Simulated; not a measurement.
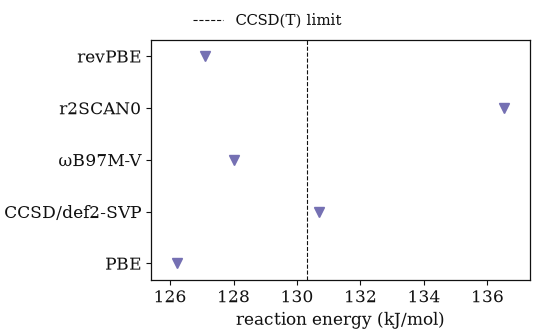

Electronic reaction energy of InIF₂ ([F][In]([F])[I]) + NH₃ (N) → InNH₂F₂ ([NH2][In]([F])[F]) + HI (I) (SMILES in brackets) at several levels (functionals in def2-TZVPP unless a basis is named), isolated molecules at PBE0-D4 triple-zeta geometries, minima by their frequencies, no zero-point or thermal terms. The line is frozen-core CCSD(T) at the basis limit (MP2 extrapolated from triple and quadruple zeta, plus CCSD(T) less MP2 in a smaller set). No dispersion term is added to revPBE, r2SCAN0 and PBE. The distance of CCSD/def2-SVP to the limit includes basis error. Core potentials past Kr. The limit lies 9.0 kJ/mol from CCSD(T)/def2-TZVPP, so the line itself is uncertain by a part of that.

**Which level comes closest to the line (CCSD(T) limit), and which misses most?**

Closest CCSD/def2-SVP (130.7 kJ/mol), against 130.3 kJ/mol; farthest r2SCAN0 (136.5 kJ/mol).

**Give the values.**

```tsv
level	kJ/mol	less CCSD(T) limit
revPBE	127.1	−3.2
r2SCAN0	136.5	6.2
ωB97M-V	128.0	−2.3
CCSD/def2-SVP	130.7	0.4
PBE	126.2	−4.1
CCSD(T) limit	130.3	0.0
```

Note: outer-core shells are correlated without core-valence functions, which makes the correlated values less sure; spin-orbit coupling is left out, and with In and I it can shift these values.
